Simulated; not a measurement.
# Magnetoresistance across the layers: Cu(100) / 2 Ni(100) / 1 Cu(100) / 2 Ni(100) / Cu(100)

Wanted: ballistic GMR of Cu(100) / 2 Ni(100) / 1 Cu(100) / 2 Ni(100) / Cu(100) and its neighbours in thickness.

Method: plane-wave DFT, PBE, PAW files, collinear spin; ballistic transport by layer matching (Landauer), zero bias; PAW set soft_1.

## (1) Set-up

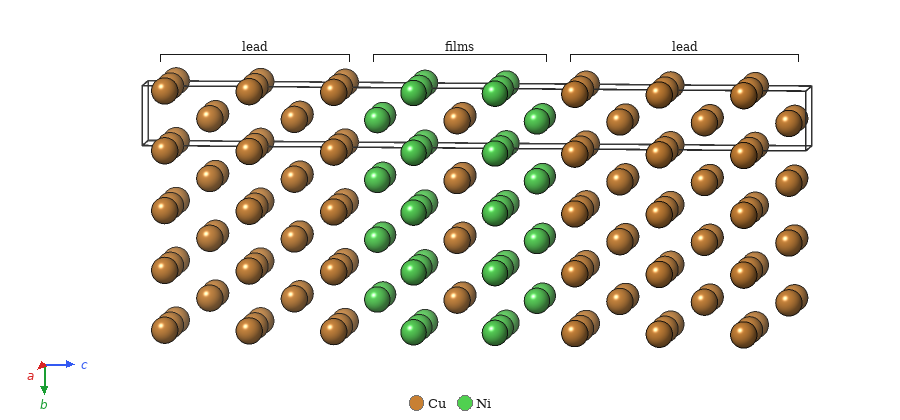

Start, viewed from the side, with the c axis across the page; copper orange, nickel green. 2×4×1 cells are drawn. Some periodic images of atoms are drawn too.

The cell holds 16 atoms: 12 Cu and 4 Ni. Cell: a = 2.556 Å, b = 2.556 Å, c = 28.388 Å, α = 90.0°, β = 90.0°, γ = 90.0°. It derives from Cu and Ni. Regions: lead, 11 atoms (11 Cu); films, 5 atoms (4 Ni and 1 Cu). The structure is stacked along c, and the current runs across the ab planes.

## (2) Parallel, 1-layer spacer

Two magnetic films with parallel starting moments sit in the lead. A narrow smearing and a dense mesh are used since the coupling energy is a small difference of large numbers. Energies from -0.27 to 0.27 eV in steps of 0.036 eV cover the slope of the Fermi function at 300 K, so the program can form a conductance.

Contents of input.yaml:

```yaml
crystal:
  lattice:
    - [2.5561627297, 0.0, 0.0]
    - [0.0, 2.5561627297, 0.0]
    - [0.0, 0.0, 28.3875372907]
  atoms:
    - { symbol: Cu, position: [0.0, 0.0, 0.0318358014] }
    - { symbol: Cu, position: [0.5, 0.5, 0.0955074043] }
    - { symbol: Cu, position: [0.0, 0.0, 0.1591790071] }
    - { symbol: Cu, position: [0.5, 0.5, 0.2228506099] }
    - { symbol: Cu, position: [0.0, 0.0, 0.2865222128] }
    - { symbol: Ni, position: [0.5, 0.5, 0.3478506099], spin: 1.0 }
    - { symbol: Ni, position: [0.0, 0.0, 0.4068358014], spin: 1.0 }
    - { symbol: Cu, position: [0.5, 0.5, 0.4681641986] }
    - { symbol: Ni, position: [0.0, 0.0, 0.5294925957], spin: 1.0 }
    - { symbol: Ni, position: [0.5, 0.5, 0.5884777872], spin: 1.0 }
    - { symbol: Cu, position: [0.0, 0.0, 0.6498061844] }
    - { symbol: Cu, position: [0.5, 0.5, 0.7134777872] }
    - { symbol: Cu, position: [0.0, 0.0, 0.7771493901] }
    - { symbol: Cu, position: [0.5, 0.5, 0.8408209929] }
    - { symbol: Cu, position: [0.0, 0.0, 0.9044925957] }
    - { symbol: Cu, position: [0.5, 0.5, 0.9681641986] }
magnetization:
  spin_polarized: true
kpoints:
  mp_grid: { grid: [16, 16, 1] }
hamiltonian:
  xc: pbe
  pseudopotentials: { kind: paw, paw: { folder: soft_1 } }
scf:
  occupations: { method: fermi_dirac, width: 0.05 }
output:
  transmission:
    leads: [[0, 1]]
    kmesh: [24, 24]
    e_range: [-0.27, 0.27]
    de: 0.036
  write_potential: true
  write_density: true
  volumetric_format: npy
```

Launch:

```
$ dft run input.yaml --threads 8 --pin off --max-ram 15360MiB --backend cpu --events-out ev --progress --plain --runs-dir out
```

Numbers of over 12 decimals in the logs are rounded to 6 here.

Log:

```text
Engine: dft, x86_64-unknown-linux-gnu
Pseudopotentials: kind: paw
Pseudopotential: Cu, paw, valence charge 19, recommended cutoff 420 eV (normal), soft_1/Cu.paw
Pseudopotential: Ni, paw, valence charge 18, recommended cutoff 420 eV (normal), soft_1/Ni.paw
Functional definition: PBE
  parameter kappa = 0.804
  parameter beta = 0.066725
  exchange = pbe_x(kappa = kappa, mu = beta*pi^2/3)
  correlation = pbe_c(beta = beta)
Crystal: 16 atoms, lattice volume = 185.483 Å³
Basis set: ecut = 420 eV, 3643 PW (Γ)
Bands: 183, of which v1, the nominal top of the filled ones, is band 150 counted from 1 (149 counted from 0)
Symmetry: 16 space group operations
Space group: P4/mmm (ITA 123), of the structure as read, at distance tolerance 5.7e-5 Å
Magnetic group: BNS 123.339 (UNI 999), of the structure as read, at distance tolerance 5.7e-5 Å
k-points: 45 of 256
Non-local potential: Cu, projectors of the file, l = 0: 3, l = 1: 2, l = 2: 3, l = 3: 1
Non-local potential: Ni, projectors of the file, l = 0: 3, l = 1: 2, l = 2: 3, l = 3: 1
PAW form: soft (Blöchl's): semilocal exchange-correlation on the pseudo side does not see the compensation charge
PAW one-centre angular grid: Cu, 590 points (default); XC on 64 Gauss nodes
PAW one-centre angular grid: Ni, 590 points (default); XC on 64 Gauss nodes
Initial density: superposition of atomic densities (chi_scale 0.1, normalization cell)
Starting moments: Σ|m| = 4 μB on 4 of 16 sites
Initial wavefunctions: pseudopotential atomic-orbital guess
Functional: x = pbe(κ = 0.804, μ = 0.219515), c = pbe(β = 0.066725)
SCF iter   1: F=—  HF=-102868.640410 eV  |F-HF|=—  |Δ(HF+E_count)|=         —  Δρ=1.83e-1 (↑1.60e-1 ↓1.83e-1)  dr2=5.16e2  dr2_m=6.65e0  M=0.292 μB ∫|m|=0.500 μB  β_m=0.30  ethr=3.10e-3  ⟨swp⟩=4.6  Hψ=50098  notcnv=0  defer=335
Mixer restart at iter 1: flushing history
preconditioner: auto → Kerker (q_TF=auto, 2.956 Å⁻¹)  [metal: Δε(μ)=0.004 eV  Ē_g=9.125 eV  σ=0.050 eV  W_gap=0.02  n_scr=86 (ndim 8)  ℏωp=35.8 eV  f_vac=0.000  D(μ)=11.24/eV (n_scr^D=112)]
spin=Collinear: Kerker preconditioning applied to the charge; magnetization (m = ρ↑ − ρ↓) channel mixes plain (no charge-response kernel on spin).
SCF iter   2: F=—  HF=-102864.005180 eV  |F-HF|=—  |Δ(HF+E_count)|=    4.64e0  Δρ=3.99e-2 (↑3.99e-2 ↓3.12e-2)  dr2=8.45e1  dr2_m=1.35e0  M=1.111 μB ∫|m|=1.275 μB  β_m=0.32  ethr=3.10e-3  ⟨swp⟩=2.9  Hψ=34004  notcnv=0  defer=1900
SCF iter   3: F=—  HF=-102861.959293 eV  |F-HF|=—  |Δ(HF+E_count)|=    2.05e0  Δρ=6.56e-2 (↑3.91e-2 ↓6.56e-2)  dr2=1.63e2  dr2_m=1.76e0  M=0.381 μB ∫|m|=0.502 μB  β_m=0.33  ethr=3.10e-3  ⟨swp⟩=2.0  Hψ=25581  notcnv=0  defer=2032
SCF iter   4: F=—  HF=-102861.328108 eV  |F-HF|=—  |Δ(HF+E_count)|=   6.31e-1  Δρ=2.72e-2 (↑1.42e-2 ↓2.72e-2)  dr2=8.57e1  dr2_m=2.93e-1  M=0.172 μB ∫|m|=0.290 μB  β_m=0.32  ethr=3.10e-3  ⟨swp⟩=2.0  Hψ=19553  notcnv=0  defer=2064
SCF iter   5: F=—  HF=-102861.072932 eV  |F-HF|=—  |Δ(HF+E_count)|=   2.55e-1  Δρ=1.36e-2 (↑8.58e-3 ↓1.36e-2)  dr2=3.05e1  dr2_m=5.23e-2  M=0.345 μB ∫|m|=0.455 μB  β_m=0.31  ethr=3.10e-3  ⟨swp⟩=2.0  Hψ=19554  notcnv=0  defer=2066
SCF iter   6: F=—  HF=-102860.994800 eV  |F-HF|=—  |Δ(HF+E_count)|=   7.81e-2  Δρ=1.92e-2 (↑8.48e-3 ↓1.92e-2)  dr2=2.29e0  dr2_m=2.81e-1  M=1.275 μB ∫|m|=1.432 μB  β_m=0.34  ethr=3.10e-3  ⟨swp⟩=2.0  Hψ=17425  notcnv=0  defer=2068
SCF iter   7: F=—  HF=-102861.008203 eV  |F-HF|=—  |Δ(HF+E_count)|=   1.34e-2  Δρ=1.35e-2 (↑7.12e-3 ↓1.35e-2)  dr2=1.45e0  dr2_m=1.55e-1  M=1.396 μB ∫|m|=1.586 μB  β_m=0.41  ethr=7.65e-4  ⟨swp⟩=2.0  Hψ=19527  notcnv=0  defer=2031
SCF iter   8: F=—  HF=-102860.993943 eV  |F-HF|=—  |Δ(HF+E_count)|=   1.43e-2  Δρ=1.13e-2 (↑5.10e-3 ↓1.13e-2)  dr2=3.44e0  dr2_m=2.44e-2  M=1.445 μB ∫|m|=1.741 μB  β_m=0.51  ethr=4.83e-4  ⟨swp⟩=2.0  Hψ=19849  notcnv=0  defer=2031
SCF iter   9: F=—  HF=-102860.959764 eV  |F-HF|=—  |Δ(HF+E_count)|=   3.42e-2  Δρ=3.54e-3 (↑3.54e-3 ↓2.97e-3)  dr2=3.27e-2  dr2_m=9.51e-3  M=1.747 μB ∫|m|=2.071 μB  β_m=0.41  ethr=4.83e-4  ⟨swp⟩=2.0  Hψ=18872  notcnv=0  defer=2020
[...]
SCF iter  15: F=—  HF=-102860.956935 eV  |F-HF|=—  |Δ(HF+E_count)|=   1.12e-5  Δρ=9.15e-5 (↑3.21e-5 ↓9.15e-5)  dr2=4.36e-5  dr2_m=4.81e-6  M=1.779 μB ∫|m|=2.131 μB  β_m=0.45  ethr=1.08e-7  ⟨swp⟩=1.0  Hψ=16470  notcnv=0  defer=2020
SCF iter  16: F=—  HF=-102860.956937 eV  |F-HF|=—  |Δ(HF+E_count)|=   2.09e-6  Δρ=5.28e-5 (↑3.87e-5 ↓5.28e-5)  dr2=4.84e-5  dr2_m=9.98e-7  M=1.780 μB ∫|m|=2.133 μB  β_m=0.43  ethr=1.45e-8  ⟨swp⟩=1.4  Hψ=16854  notcnv=0  defer=2020
SCF iter  17: F=—  HF=-102860.956938 eV  |F-HF|=—  |Δ(HF+E_count)|=   5.78e-7  Δρ=2.73e-5 (↑1.74e-5 ↓2.73e-5)  dr2=9.04e-6  dr2_m=1.69e-7  M=1.779 μB ∫|m|=2.132 μB  β_m=0.49  ethr=1.45e-8  ⟨swp⟩=1.0  Hψ=16470  notcnv=0  defer=2020
SCF iter  18: F=—  HF=-102860.956938 eV  |F-HF|=—  |Δ(HF+E_count)|=   8.07e-8  Δρ=1.53e-5 (↑1.00e-5 ↓1.53e-5)  dr2=1.17e-6  dr2_m=5.75e-8  M=1.779 μB ∫|m|=2.132 μB  β_m=0.51  ethr=3.01e-9  ⟨swp⟩=1.5  Hψ=19366  notcnv=0  defer=2020
SCF iter  19: F=—  HF=-102860.956938 eV  |F-HF|=—  |Δ(HF+E_count)|=   2.49e-7  Δρ=1.58e-5 (↑1.01e-5 ↓1.58e-5)  dr2=2.26e-6  dr2_m=5.68e-8  M=1.779 μB ∫|m|=2.132 μB  β_m=0.41  ethr=3.88e-10  ⟨swp⟩=2.0  Hψ=24154  notcnv=0  defer=2020
SCF iter  20: F=—  HF=-102860.956938 eV  |F-HF|=—  |Δ(HF+E_count)|=   2.73e-8  Δρ=5.19e-6 (↑3.33e-6 ↓5.19e-6)  dr2=6.40e-7  dr2_m=6.56e-9  M=1.779 μB ∫|m|=2.132 μB  β_m=0.70  ethr=3.88e-10  ⟨swp⟩=1.9  Hψ=17408  notcnv=0  defer=2020
SCF iter  21: F=—  HF=-102860.956938 eV  |F-HF|=—  |Δ(HF+E_count)|=   5.58e-8  Δρ=6.75e-6 (↑3.93e-6 ↓6.75e-6)  dr2=9.38e-7  dr2_m=1.13e-8  M=1.779 μB ∫|m|=2.132 μB  β_m=0.64  ethr=2.13e-10  ⟨swp⟩=1.0  Hψ=16470  notcnv=0  defer=2020
SCF iter  22: F=—  HF=-102860.956938 eV  |F-HF|=—  |Δ(HF+E_count)|=   1.98e-9  Δρ=4.38e-6 (↑3.28e-6 ↓4.38e-6)  dr2=2.01e-7  dr2_m=1.35e-9  M=1.779 μB ∫|m|=2.132 μB  β_m=0.53  ethr=2.13e-10  ⟨swp⟩=1.0  Hψ=16474  notcnv=0  defer=2020
SCF iter  23: F=—  HF=-102860.956938 eV  |F-HF|=—  |Δ(HF+E_count)|=   2.36e-9  Δρ=7.06e-6 (↑3.54e-6 ↓7.06e-6)  dr2=4.20e-7  dr2_m=8.98e-9  M=1.779 μB ∫|m|=2.132 μB  β_m=0.43  ethr=6.69e-11  ⟨swp⟩=2.0  Hψ=22352  notcnv=0  defer=2020
SCF iter  24: F=-102860.956938 eV  HF=-102860.956938 eV  |F-HF|=3.32e-8  |Δ(HF+E_count)|=   7.10e-9  Δρ=2.91e-6 (↑1.52e-6 ↓2.91e-6)  dr2=3.27e-8  dr2_m=1.54e-9  M=1.779 μB ∫|m|=2.132 μB  ethr=3.33e-11  ⟨swp⟩=7.6  Hψ=64257  notcnv=0
SCF 1 converged in 24 iterations: F = -102860.956938 eV  dr2 = 3.27e-8
  greatest PAW one-centre occupation: 1.001 electrons in one spin orbital (limit 2), on the Ni atom at site 8 (counted from 0), in its partial waves of l = 1
transmission: 811 of 8008 steps passed
transmission: 1603 of 8008 steps passed
[...]
transmission: 8008 of 8008 steps passed
SCF converged after 24 iterations
Magnetization: 1.7789 μB (150.8894 up, 149.1106 down)
Absolute magnetization: 2.1393 μB (∫|ρ↑−ρ↓|, with the PAW one-centre terms)
Spin contamination: 0.0987 ħ² per cell (⟨S²⟩ above its minimum at these occupations)
Per-site moments (μB) at R_I (Å): [(0.0013679, 1.054417), (0.00104792, 1.054417), (0.00117272, 1.054417), (-0.00264553, 1.054417), (0.000919568, 1.035197), (0.456023, 1.016354), (0.484666, 1.016354), (0.019508, 1.035197), (0.484666, 1.016354), (0.456023, 1.016354), (0.000919568, 1.035197), (-0.00264553, 1.054417), (0.00117272, 1.054417), (0.00104792, 1.054417), (0.0013679, 1.054417), (0.00129827, 1.054417)]
Free energy (F): -102860.956938 eV
Harris-Foulkes:  -102860.956938 eV  (|F-HF|=3.32e-8)
Internal energy: -102860.855005 eV  (E = F + TS)
E sigma→0 (E₀):  -102860.905971 eV
Entropy (-TS):   -0.101933 eV (-6.371 meV/atom)
Fermi energy:    16.633537 eV
--- Per-component energies (eV) ---
  E_band       = -5566.213766
  E_kinetic    = 4499.388995
  E_local      = -65103.909783  (includes V_loc(G=0)·N_el)
  E_nonlocal   = 10205.247088
  E_hartree    = 28886.145793
  E_xc         = -1279.433343
  E_vxc        = -1651.611876  (∫ρ·V_xc dr)
  E_paw        = -28404.108377  (= ΣΔE_a)
  E_vpaw       = -11287.637698  (= ΣTr[D̂ρ^β])
  E_aug_tail   = 0.015517  (compensation charges beyond the density's cutoff)
  E_ewald      = -51664.200895
  E_smearing   = -0.101933  (= −TS)
  E_closure    = 0.000000  (closes the sum)
  Σ components = -102860.956938   (vs F -102860.956938, Δ=0.00e0)
--- Band table (eV; the first three rows and the last of 90) ---
  k-point 0 ↑: bands = [... 146 lower, 15.5511, 15.6922, 15.7314, 15.9212, 15.9909, 15.9909, 16.0054, 16.1678, ... 29 higher]
  k-point 1 ↑: bands = [... 146 lower, 15.5789, 15.6732, 15.6753, 15.7398, 15.9999, 16.0267, 16.1345, 16.1739, ... 29 higher]
  k-point 2 ↑: bands = [... 146 lower, 15.5540, 15.5866, 15.6262, 15.7770, 15.7911, 16.0576, 16.1077, 16.1480, ... 29 higher]
  k-point 44 ↓: bands = [... 146 lower, 18.7547, 18.7547, 18.7961, 18.7961, 19.9948, 19.9948, 20.0111, 20.0111, ... 29 higher]
--- Transmission ---
  basis      : 61 plane waves across, 44 finite elements along
  points     : 91, standing for a mesh of 24 x 24
  filling    : by the input's occupations and mesh, since the crystals that have channels conduct as metals do. If one of these is a semiconductor, that mesh has misplaced its level
  energies   : 16 from -0.270000 to 0.270000 eV about the Fermi level, 0.036000 eV apart; the leads are filled to 0.000000 eV, and channels, transmission and decay are at 0.018000 eV
  crystal 0  : Cu1, at the sites [0, 1], period 1.8075 Å, over 19.88 Å; its Hamiltonian steps by up to 1.8 meV
    offset         : up to 0.0000 Å between an atom of the period and one for which it stands
    filled         : 9.2 meV under the level at which it is neutral
    channels       : 9.114583e-1 up, 9.114583e-1 down
    conductance    : 1.0823e15 S/m² at 300 K; may be off by some 0.0 % by where its bands' edges are placed, 4.5 % from the k-mesh, 0.1 % from the distance to neutral
    slowest decay  : 0.0825 /Å at (0.4583, 0.3750)
  junction   : crystal 0 to crystal 0, -0.70 to 25.88 Å
    transmission   : 7.689009e-1 up, 5.032078e-1 down
    conductance    : 7.7368e14 S/m² at 300 K (7.7656e14 on every other point, 7.7267e14 on every other energy)
    error estimate : 0.1 % from the energy spacing and 0.0 % from band edges of the leads and from resonances (wavevectors taken as independent; lower de), 3.8 % from the k-mesh, 1.3 % from the steps of its leads' Hamiltonians or their offsets (lay more layers), 0.6 % from the distance to neutral
    resistance     : 2.8043e-4 Ω µm² beyond half of each lead's own
```

Run time: 3.5 min. Hardware: 8 threads of Intel Xeon at 2.70GHz, shared host; peak memory 3.1 GiB.

The column dr2 measures how far the density is from self-consistency, as an energy; F and HF (Harris–Foulkes) agree once it is small.

This step gave:

| Property | Result |
| --- | --- |
| free energy | -102860.9569 eV |
| energy at zero smearing | -102860.9060 eV |
| Fermi energy | 16.63 eV |
| magnetization | 1.779 μB |
| absolute magnetization | 2.139 μB |
| cell area | 6.534 Å² |
| step of the lead's potential | 1.8 meV |
| ballistic conductance of the lead | 1.08e15 S/m² |
| estimated errors of the lead's conductance | 0, 4.5, 0.1 % (band edges, k-mesh, distance from neutral) |
| lead conductance per cell | 0.9127 G₀ |
| conductance of the junction | 7.74e14 S/m² |
| junction conductance per cell | 0.6524 G₀ |
| estimated errors of the junction's conductance | 0.1, 0, 3.8, 1.3, 0.6 % (energy step, band edges, k-mesh, leads' steps, distance from neutral) |
| area resistance that the stack adds (contact term taken off, spin by spin) | 0.2804 fΩ m² |

Per spin. Table of transmission, zone mean by energy, zero at the Fermi level:

```csv
energy (eV),T up,T down
-0.270,0.675,0.514
-0.234,0.682,0.480
-0.198,0.681,0.485
-0.162,0.689,0.511
-0.126,0.708,0.576
-0.090,0.727,0.634
-0.054,0.753,0.624
-0.018,0.764,0.561
0.018,0.769,0.503
0.054,0.775,0.436
0.090,0.779,0.585
0.126,0.783,0.621
0.162,0.787,0.652
0.198,0.776,0.660
0.234,0.780,0.667
0.270,0.794,0.665
```

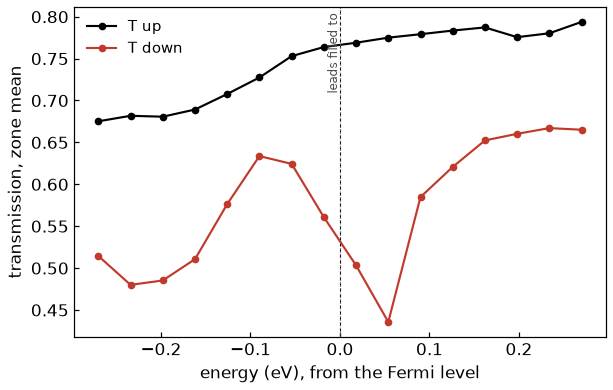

Transmission, zone mean, plotted against energy.

Per spin. Open channels, zone mean, lead up = lead down against energy, zero at the Fermi level:

| energy (eV) | open channels, zone mean, lead up = lead down |
| --- | --- |
| -0.270 | 0.877 |
| -0.234 | 0.863 |
| -0.198 | 0.863 |
| -0.162 | 0.891 |
| -0.126 | 0.898 |
| -0.090 | 0.898 |
| -0.054 | 0.911 |
| -0.018 | 0.911 |
| 0.018 | 0.911 |
| 0.054 | 0.925 |
| 0.090 | 0.925 |
| 0.126 | 0.939 |
| 0.162 | 0.939 |
| 0.198 | 0.939 |
| 0.234 | 0.939 |
| 0.270 | 0.939 |

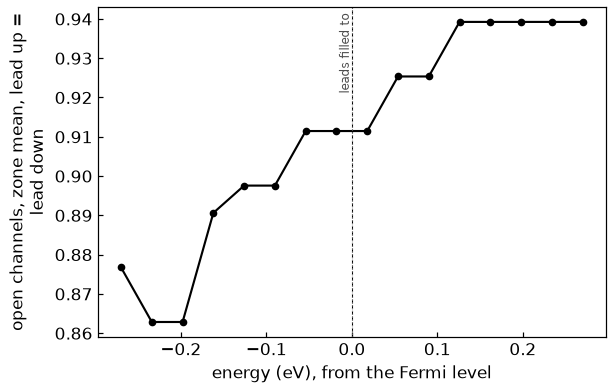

Open channels, zone mean, lead up = lead down against energy.

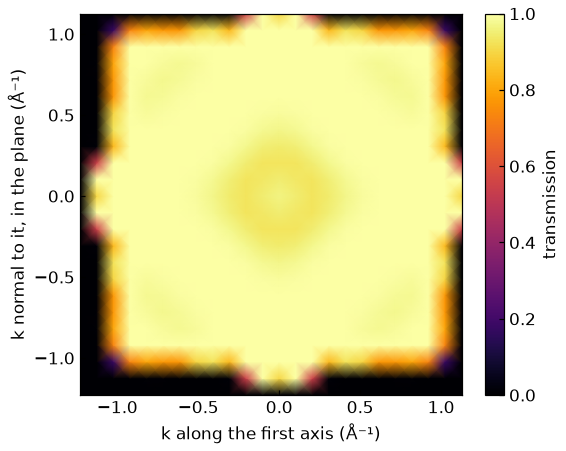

Transmission over k1 and k2. At -0.0180 eV from the Fermi level (the log's summary may quote the solved energy on the other side of it), spin up.

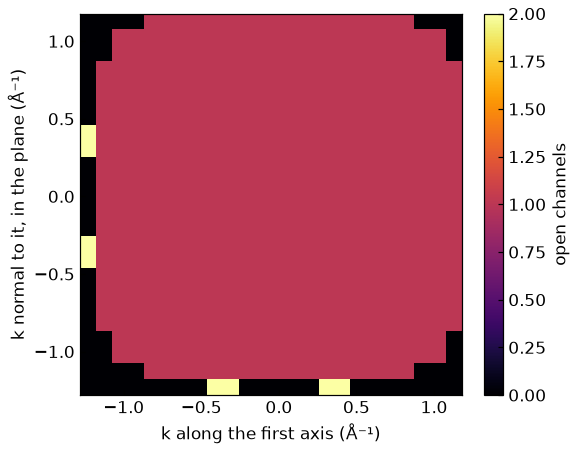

Open channels over k1 and k2. At -0.0180 eV from the Fermi level (the log's summary may quote the solved energy on the other side of it), spin up.

The lead's potential steps by 1.8 meV from period to period, small in itself. The program estimates the junction's conductance to 3.8 % from the k-mesh, 0.6 % from the leads' distance from neutral and 1.3 % from their steps.

By hand: 1/G − 1/G_lead = 1/0.7737 − 1/1.082 = 0.369 fΩ m² with G in 10¹⁵ S/m²; the program, which takes the two spins apart, gives 0.280.

(Part 1 of 3 ends here.)

[Logs are printed without paths, hosts, clocks, repeated set-up lines and the standing remarks that a program may print on its own settings, such as how far it seeks lower states.]

[Hosts, paths, dates, database ids (printed as entryN), source tags and the programs' standing remarks are cut or masked in the printed files.]
